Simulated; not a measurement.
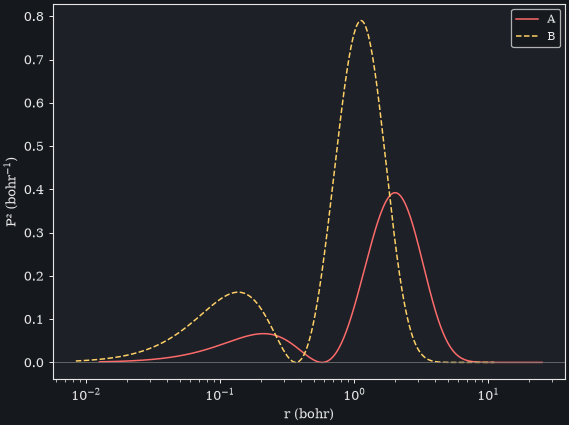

Two nuclei with the same 4 electrons, [He] 2s2, were computed: Be; C²⁺. The calculation used the in-house radial solver at this level: non-relativistic Kohn-Sham, LB94 model potential, spin-unpolarised, spherical densities, point nucleus.

The plot shows P² of the 2s orbital in both runs.

Assign A and B.

Answer. A is Be (⟨r⟩ = 2.59 bohr, eigenvalue −8.72 eV); B is C²⁺ (⟨r⟩ = 1.37 bohr, eigenvalue −46.3 eV). The larger nuclear charge pulls the orbital in.

Timing: of two timed runs behind this, the shorter took 0.52 s of wall time and the longer 4 s, on one thread (processor not recorded).
